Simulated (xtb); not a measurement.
# C2H5NOSi (SMILES N=C=C(O)[SiH3]), run twice

Wanted: energy and one-electron properties of C2H5NOSi, GFN1-xTB.

Program for the calculation: xtb 6.7.1.

7 further runs of the same task are left out: 2 that didn't finish, 5 set aside as unsound or not needed.

### Step 1. Starting point

C2H5NOSi: 10 atoms, total charge 0, spin state singlet. SMILES: `N=C=C(O)[SiH3]`. At this shape a bond of the SMILES string is far longer than usual.

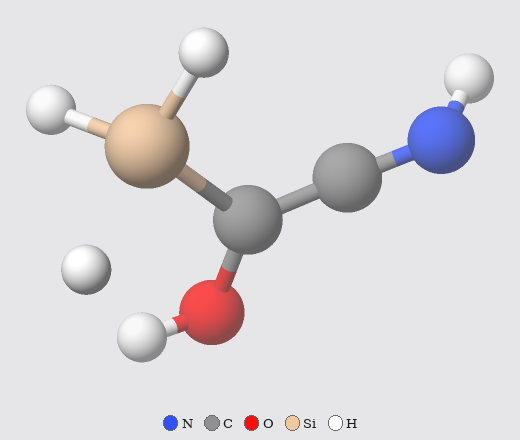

The structure, seen from a chosen angle (nitrogen blue, carbon grey, oxygen red, silicon light orange, hydrogen white).

### Step 2. Try one

Input file detailed.inp:

```
$chrg 0
$spin 0
$scc
   maxiterations=80
$end
```

Input file input.xyz:

```xyz
10

N     -1.939866     2.194224     0.594940
C     -1.267876     1.437004    -0.081220
C     -0.428916     0.564514    -0.565700
O      0.400684     0.860164    -1.644450
Si    -0.435496    -1.181816     0.140760
H     -2.915826     2.363404     0.380500
H      1.036124     0.146414    -1.748670
H     -0.800696    -2.106996    -0.940940
H     -1.377276    -1.241626     1.249870
H      1.626390    -1.657950     0.760040
```

The run is started by

```
$ xtb --lmo --etemp 30000 -I detailed.inp --gfn1 -- input.xyz > input.out
```

Log:

```text
* xtb version 6.7.1
[...]
[WARNING] Please study the warnings concerning your input carefully
-1- prog_main_parseArguments: The use of '--gfn1' is discouraged, please use '--gfn 1' next time
########################################################################
[...]
          :  # basis functions                  36          :
[...]
          :  # electrons                        28          :
[...]
          :  Hamiltonian                  GFN1-xTB          :
[...]
          :  net charge                          0          :
          :  unpaired electrons                  0          :
[...]
   *** convergence criteria satisfied after 11 iterations ***
[...]
         ::                     SUMMARY                     ::
         :::::::::::::::::::::::::::::::::::::::::::::::::::::
         :: total energy             -17.221937448262 Eh    ::
         :: gradient norm              0.205103214875 Eh/a0 ::
         :: HOMO-LUMO gap              3.634055000118 eV    ::
         ::.................................................::
         :: SCC energy               -17.409257659707 Eh    ::
         :: -> electrostatic           0.030896896658 Eh    ::
         :: repulsion energy           0.190962963514 Eh    ::
         :: dispersion energy         -0.003642752069 Eh    ::
         :: halogen bond corr.         0.000000000000 Eh    ::
         :: add. restraining           0.000000000000 Eh    ::
         :: total charge               0.000000000190 e     ::
         :::::::::::::::::::::::::::::::::::::::::::::::::::::
[...]
        14        1.3845           -0.4121538             -11.2153 (HOMO)
        15        0.7109           -0.2786047              -7.5812 (LUMO)
[...]
     #   Z sym  total        # sym  WBO       # sym  WBO       # sym  WBO
 ---------------------------------------------------------------------------
     1   7      2.098 --     2      1.294     6      0.779
     2   6      2.522 --     1      1.294     3      1.173
     3   6      2.771 --     2      1.173     4      0.877     5      0.684
     4   8      1.645 --     3      0.877     7      0.745
     5  14      2.368 --     3      0.684     9      0.653     8      0.648
                            10      0.321
     6   1      0.796 --     1      0.779
     7   1      0.772 --     4      0.745
     8   1      0.662 --     5      0.648
     9   1      0.669 --     5      0.653
    10   1      0.334 --     5      0.321
 ---------------------------------------------------------------------------
[...]
          | TOTAL ENERGY              -17.221937448262 Eh   |
          | GRADIENT NORM               0.205103214875 Eh/α |
          | HOMO-LUMO GAP               3.634055000118 eV   |
           -------------------------------------------------
[...]
```

Standard error:

```text
normal termination of xtb
```

It took 0.026 s on 1 thread of Arm Neoverse V1, shared host.

### Step 3. Reading the log

The run finished; that doesn't make the result usable.

What is wrong: the electronic temperature is far too high. To mend it: etemp at its default in place of 30000.

### Step 4. Try two

Input file detailed.inp:

```
$chrg 0
$spin 0
$end
```

Input file input.sdf:

```

     RDKit          3D

 10  8  0  0  0  0  0  0  0  0999 V2000
   -1.9399    2.1942    0.5949 N   0  0  0  0  0  0  0  0  0  0  0  0
   -1.2679    1.4370   -0.0812 C   0  0  0  0  0  0  0  0  0  0  0  0
   -0.4289    0.5645   -0.5657 C   0  0  0  0  0  0  0  0  0  0  0  0
    0.4007    0.8602   -1.6444 O   0  0  0  0  0  0  0  0  0  0  0  0
   -0.4355   -1.1818    0.1408 Si  0  0  0  0  0  4  0  0  0  0  0  0
   -2.9158    2.3634    0.3805 H   0  0  0  0  0  0  0  0  0  0  0  0
    1.0361    0.1464   -1.7487 H   0  0  0  0  0  0  0  0  0  0  0  0
   -0.8007   -2.1070   -0.9409 H   0  0  0  0  0  0  0  0  0  0  0  0
   -1.3773   -1.2416    1.2499 H   0  0  0  0  0  0  0  0  0  0  0  0
    1.6264   -1.6580    0.7600 H   0  0  0  0  0 15  0  0  0  0  0  0
  2  1  2  0
  3  2  1  0
  4  3  1  0
  5  3  2  0
  6  1  1  0
  7  4  1  0
  8  5  1  0
  9  5  1  0
M  CHG  2   2  -1  10   1
M  END
$$$$
```

The run is started by

```
$ xtb --lmo --input detailed.inp --gfn 1 -- input.sdf | tee input.out
```

Log:

```text
* xtb version 6.7.1
[...]
          :  # basis functions                  36          :
[...]
          :  # electrons                        28          :
[...]
          :  Hamiltonian                  GFN1-xTB          :
[...]
          :  net charge                          0          :
          :  unpaired electrons                  0          :
[...]
   *** convergence criteria satisfied after 10 iterations ***
[...]
         ::                     SUMMARY                     ::
         :::::::::::::::::::::::::::::::::::::::::::::::::::::
         :: total energy             -16.540818740645 Eh    ::
         :: gradient norm              0.081394082796 Eh/a0 ::
         :: HOMO-LUMO gap              3.292510026377 eV    ::
         ::.................................................::
         :: SCC energy               -16.728150229802 Eh    ::
         :: -> electrostatic           0.056452559664 Eh    ::
         :: repulsion energy           0.190974245137 Eh    ::
         :: dispersion energy         -0.003642755980 Eh    ::
         :: halogen bond corr.         0.000000000000 Eh    ::
         :: add. restraining           0.000000000000 Eh    ::
         :: total charge               0.000000000000 e     ::
         :::::::::::::::::::::::::::::::::::::::::::::::::::::
[...]
        14        2.0000           -0.3956534             -10.7663 (HOMO)
        15                         -0.2746558              -7.4738 (LUMO)
[...]
     #   Z sym  total        # sym  WBO       # sym  WBO       # sym  WBO
 ---------------------------------------------------------------------------
     1   7      3.211 --     2      2.026     6      0.898     3      0.143
     2   6      3.931 --     1      2.026     3      1.661     5      0.138
     3   6      3.865 --     2      1.661     5      1.012     4      0.952
                             1      0.143
     4   8      1.994 --     3      0.952     7      0.868
     5  14      4.002 --     3      1.012     9      0.916     8      0.911
                            10      0.860     2      0.138
     6   1      0.959 --     1      0.898
     7   1      0.891 --     4      0.868
     8   1      0.997 --     5      0.911
     9   1      0.996 --     5      0.916
    10   1      0.973 --     5      0.860
 ---------------------------------------------------------------------------
[...]
          | TOTAL ENERGY              -16.540818740645 Eh   |
          | GRADIENT NORM               0.081394082796 Eh/α |
          | HOMO-LUMO GAP               3.292510026377 eV   |
           -------------------------------------------------
[...]
```

Standard error:

```text
normal termination of xtb
```

It took 0.026 s on 1 thread of Arm Neoverse V1, shared host.

Atomic charges (e):

| atom | Mulliken |
| --- | --- |
| N1 | -0.368 |
| C2 | +0.201 |
| C3 | +0.087 |
| O4 | -0.526 |
| Si5 | +0.280 |
| H6 | +0.234 |
| H7 | +0.350 |
| H8 | -0.056 |
| H9 | -0.053 |
| H10 | -0.150 |

### Step 5. What came out

Level: GFN1-xTB.

| quantity | value |
| --- | --- |
| total energy | -16.54082 Eh |
| dipole moment | 3.11 D |
| HOMO energy | -10.77 eV |
| LUMO energy | -7.47 eV |
| HOMO–LUMO gap | 3.29 eV |
| dispersion energy | -9.56 kJ/mol |

**Reading.** The first attempt's energy was -18.534 eV off this one.
